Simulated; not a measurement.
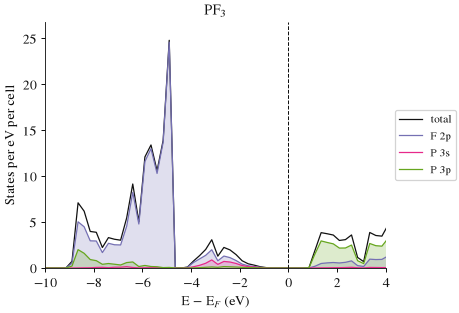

Density of states. Energies are counted from the Fermi level. The partial curves are projected on Löwdin-orthogonalised atomic shells.

The material is PF$_{3}$, space group R-3c (No. 167), 8 atoms in the cell.

Level of theory: DFT with r2SCAN, PAW plane waves, no spin polarisation, 6×6×5 k mesh, 500 eV cutoff, Fermi-Dirac smearing of 0.1 eV.

### Where is the tallest peak in the window, and which states make it?

The tallest peak in the window is at −4.9 eV; by projected weight it is F 2p almost alone.

The structure was built from a prototype or by substitution, so it need not be a known phase. The atoms aren't at rest in this cell (largest force 0.6 eV/Å), so the relaxed material can differ. The cell is at −10 GPa in this functional.

Time and hardware: the run behind this (8 atoms in its input) took 1.8 min (wall time) on one thread (processor not recorded). The program was a development build.
